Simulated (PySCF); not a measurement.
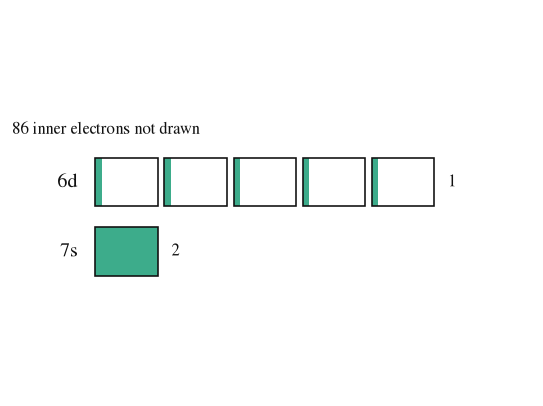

Figure 1. The outer shells of the nominal configuration: a box for each of the 2l + 1 orbitals, shaded by the share of the shell that is filled, with the electron count at the right.

Run report: Th⁺, atomic calculation

- system: Th⁺, configuration 1s2 2s2 2p6 3s2 3p6 3d10 4s2 4p6 4d10 4f14 5s2 5p6 5d10 6s2 6p6 6d1 7s2, multiplicity 2.
- method: unrestricted CCSD(T), cc-pVDZ-X2C, spin-free X2C-1e, Gaussian nucleus (PySCF)

## The program's output (extracts)
```
CC2 = 0
CCSD nocc = (np.int64(15), np.int64(14)), nmo = (70, 70)
frozen orbitals [[0, 1, 2, 3, 4, 5, 6, 7, 8, 9, 10, 11, 12, 13, 14, 15, 16, 17, 18, 19, 20, 21, 22, 23, 24, 25, 26, 27, 28, 29], [0, 1, 2, 3, 4, 5, 6, 7, 8, 9, 10, 11, 12, 13, 14, 15, 16, 17, 18, 19, 20, 21, 22, 23, 24, 25, 26, 27, 28, 29]]
max_cycle = 100
direct = 0
conv_tol = 1e-08
conv_tol_normt = 1e-06
diis_space = 8
diis_start_cycle = 0
Init t2, MP2 energy = -0.617522771470944
Init E_corr(UCCSD) = -0.617522771474919
cycle = 1  E_corr(UCCSD) = -0.557479615828181  dE = 0.0600431556  norm(t1,t2) = 0.0980427
cycle = 2  E_corr(UCCSD) = -0.579137289822764  dE = -0.021657674  norm(t1,t2) = 0.0423447
cycle = 3  E_corr(UCCSD) = -0.576908125371609  dE = 0.00222916445  norm(t1,t2) = 0.0298205
cycle = 4  E_corr(UCCSD) = -0.581226244960249  dE = -0.00431811959  norm(t1,t2) = 0.0233089
cycle = 5  E_corr(UCCSD) = -0.58137359803329  dE = -0.000147353073  norm(t1,t2) = 0.0169292
cycle = 6  E_corr(UCCSD) = -0.581593089503783  dE = -0.00021949147  norm(t1,t2) = 0.0146279
cycle = 7  E_corr(UCCSD) = -0.582346684165144  dE = -0.000753594661  norm(t1,t2) = 0.0139437
cycle = 8  E_corr(UCCSD) = -0.583162440873629  dE = -0.000815756708  norm(t1,t2) = 0.0131553
cycle = 9  E_corr(UCCSD) = -0.5835044224233  dE = -0.00034198155  norm(t1,t2) = 0.0123236
cycle = 10  E_corr(UCCSD) = -0.585313867598734  dE = -0.00180944518  norm(t1,t2) = 0.0119859
cycle = 11  E_corr(UCCSD) = -0.590276854899648  dE = -0.0049629873  norm(t1,t2) = 0.00870061
cycle = 12  E_corr(UCCSD) = -0.588085734774323  dE = 0.00219112013  norm(t1,t2) = 0.0306412
cycle = 13  E_corr(UCCSD) = -0.590544697221006  dE = -0.00245896245  norm(t1,t2) = 0.0145385
cycle = 14  E_corr(UCCSD) = -0.586494575270073  dE = 0.00405012195  norm(t1,t2) = 0.0228824
cycle = 15  E_corr(UCCSD) = -0.587789295707502  dE = -0.00129472044  norm(t1,t2) = 0.00718049
cycle = 16  E_corr(UCCSD) = -0.588566307925859  dE = -0.000777012218  norm(t1,t2) = 0.0010029
cycle = 17  E_corr(UCCSD) = -0.588161870200755  dE = 0.000404437725  norm(t1,t2) = 0.00546233
cycle = 18  E_corr(UCCSD) = -0.58790236377322  dE = 0.000259506428  norm(t1,t2) = 0.00152492
cycle = 19  E_corr(UCCSD) = -0.587812922645679  dE = 8.94411275e-05  norm(t1,t2) = 0.000373785
cycle = 20  E_corr(UCCSD) = -0.587866074124337  dE = -5.31514787e-05  norm(t1,t2) = 0.000309114
cycle = 21  E_corr(UCCSD) = -0.587881965491025  dE = -1.58913667e-05  norm(t1,t2) = 7.03241e-05
cycle = 22  E_corr(UCCSD) = -0.587880358528646  dE = 1.60696238e-06  norm(t1,t2) = 2.28476e-05
cycle = 23  E_corr(UCCSD) = -0.5878798802169  dE = 4.78311746e-07  norm(t1,t2) = 9.9716e-06
cycle = 24  E_corr(UCCSD) = -0.587880604484634  dE = -7.24267733e-07  norm(t1,t2) = 3.77076e-06
cycle = 25  E_corr(UCCSD) = -0.587880693449717  dE = -8.89650839e-08  norm(t1,t2) = 1.07329e-06
cycle = 26  E_corr(UCCSD) = -0.587880645358392  dE = 4.80913256e-08  norm(t1,t2) = 6.22581e-07
cycle = 27  E_corr(UCCSD) = -0.587880606574786  dE = 3.87836057e-08  norm(t1,t2) = 3.05126e-07
cycle = 28  E_corr(UCCSD) = -0.587880587672442  dE = 1.8902344e-08  norm(t1,t2) = 1.29271e-07
cycle = 29  E_corr(UCCSD) = -0.58788058494544  dE = 2.72700218e-09  norm(t1,t2) = 6.75206e-08
UCCSD converged
E(UCCSD) = -26445.23145440278  E_corr = -0.58788058494544
UCCSD(T) correction = -0.0176394180177812
```

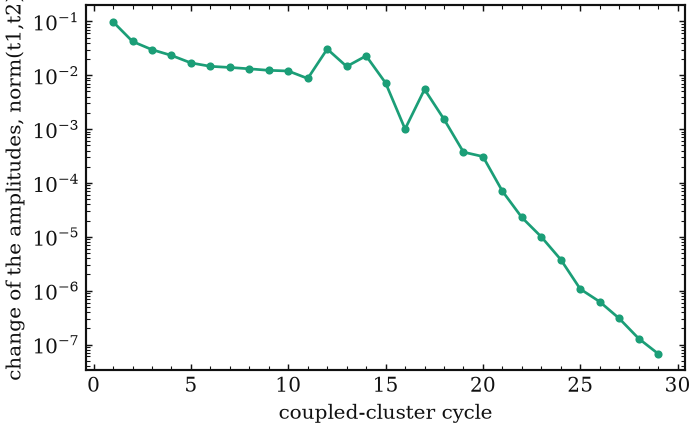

Figure 2. Convergence: change of the amplitudes, norm(t1,t2) against the coupled-cluster cycle. The residual lingers near 0.015 from about step 3 to 14 before it falls again. It goes from 0.098 to 6.8×10⁻⁸ in 29 steps.

## Input file
```python
from pyscf import gto, scf, dft, mp, cc
import basis_set_exchange as bse
mol = gto.M(atom="Th 0 0 0", charge=1, spin=1, symmetry="D2h",
            basis=gto.basis.parse(bse.get_basis("cc-pVDZ-X2C", elements=["Th"], fmt="nwchem")),
            nucmod="G")
mf = scf.UHF(mol).sfx2c1e()
mf.irrep_nelec = {'Ag': (13, 13), 'B1g': (4, 3), 'B2g': (3, 3), 'B3g': (3, 3), 'Au': (1, 1), 'B1u': (7, 7), 'B2u': (7, 7), 'B3u': (7, 7)}
mf.kernel()
mycc = cc.CCSD(mf, frozen=30).run()
mycc.ccsd_t()
```

The script is an equivalent of what the driver set up; the driver started from orbitals of its own, so the log can be shorter than this script's would be, and it computed the properties (radii, ⟨L²⟩, response) afterwards. It held the occupations shell by shell, which the script's counts by irreducible representation don't always enforce.

## Results in brief

```tsv
quantity	value
outcome	converged
total energy	−26445.2491 hartree
CCSD correlation	−0.587881 hartree
(T) correction	−0.017639 hartree
CCSD energy	−26445.2315 hartree
T1 diagnostic	0.122
hardware	1 CPU thread, shared host
CPU time	2.1 min (integrals apart)
```

## Notes

Caveats: T1 above 0.03.
